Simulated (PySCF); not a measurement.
# C$_{3}$H$_{5}$O$_{2}$Si (doublet): what the fields show

```xyz
11

O     2.7203   -0.4371   -0.1844
C     1.5205   -0.3262   -0.0604
O     0.8078   -1.3083    0.5713
C    -0.5072   -1.1336    0.6789
C    -1.1333    0.0889    0.1239
Si    0.3331    1.0698   -0.6231
H    -1.0303   -1.9272    1.1794
H    -1.6648    0.6277    0.9131
H    -1.8993   -0.1826   -0.6077
H     0.5919    2.3344    0.0594
H     0.2666    1.1968   -2.0763
```

Geometry: GFN2-xTB.

Theory: UKS B3LYP, pcH-1 on C H O Si, non-relativistic, mean-field spin-orbit, GIAO in PySCF.

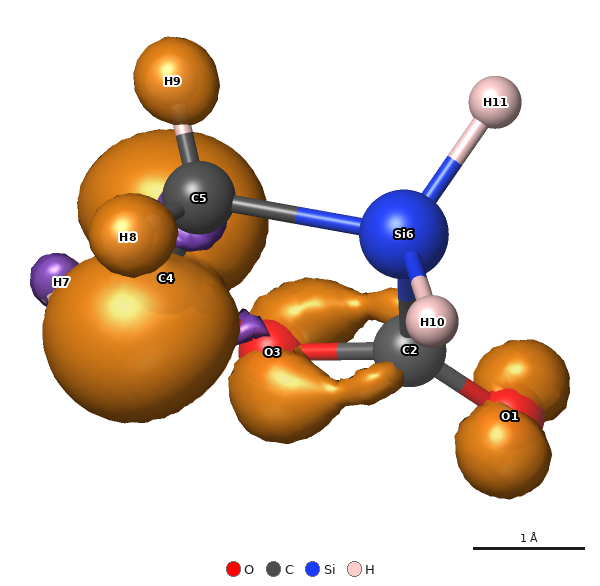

Figure 1. Isosurfaces of the spin density at +0.03 (orange) and −0.03 e/Å³ (purple), seen at an oblique angle.

### Where is the unpaired spin?

The unpaired spin (1 electron) lies mostly on C4 (about 0.6), O3 (about 0.1) and O1 (about 0.1), in electrons by Hirshfeld's partition.

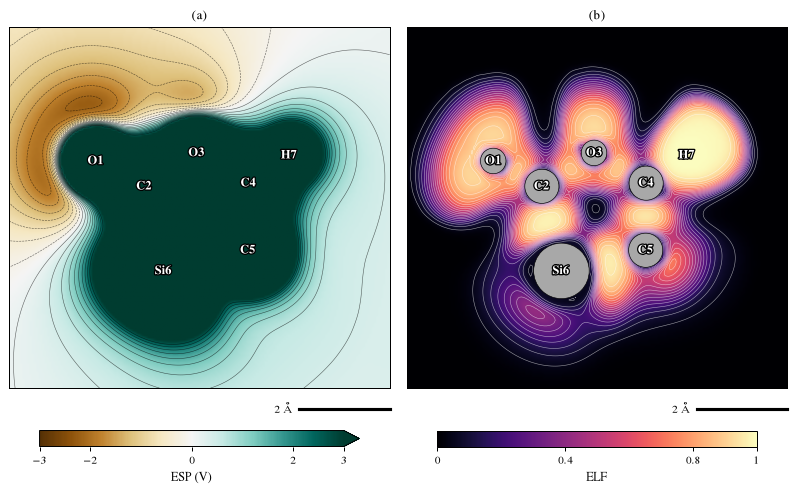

Figure 2. (a) molecular electrostatic potential; (b) ELF on the plane of atoms O3, C4 and C5. Grey discs cover the atomic cores in the ELF map.

### What does the map show?

Atoms in the plane: O, C, Si and H. C–O (1.21 Å): the ELF peaks at about 0.85 between the atoms; a multiple bond. C–C (1.48 Å): the ELF peaks at about 0.95 between the atoms (a shared electron pair). C–Si (1.92 Å): the ELF peaks at about 0.95 between the atoms; localised, covalent bonding. C–H (1.07 Å): the ELF climbs to about 1 towards the hydrogen, as it does in any bond to H; a covalent bond by its length. C–O (1.33 Å): the ELF peaks at about 0.90 between the atoms (a shared but strongly polarised pair). The ELF also peaks beside O1 and O3, away from the bonds: non-bonding electrons, paired or unpaired. In this plane, outside the dense part of the molecule, the potential is most negative (−2.2 V) near O1.

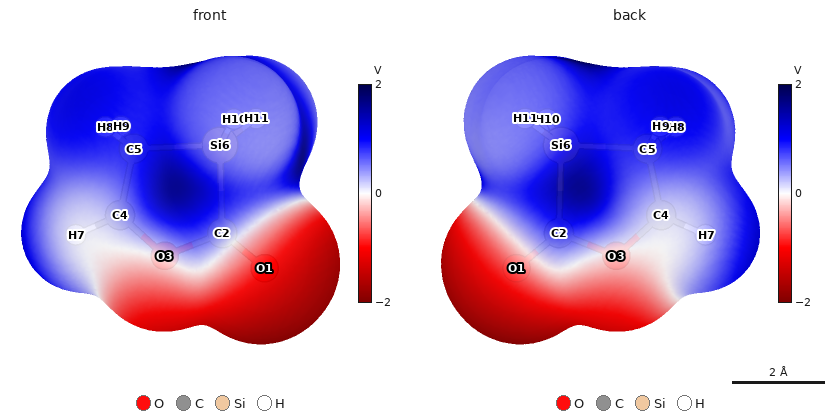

Figure 3. The electrostatic potential painted on the density surface at 0.002 e/bohr³, seen from the front and from behind; red is negative and blue positive.

### Where is the surface potential most negative and most positive?

The most negative region (about −1.9 V) lies over O1, the most positive (about +1.8 V) over Si6. O1 is a likely acceptor of a hydrogen bond.

The PySCF run behind this (11 atoms in its input) took 28 s (wall time) on one thread of AMD EPYC 9B14, with a peak memory of 0.73 GiB. The host was shared with other jobs, which can slow a run.
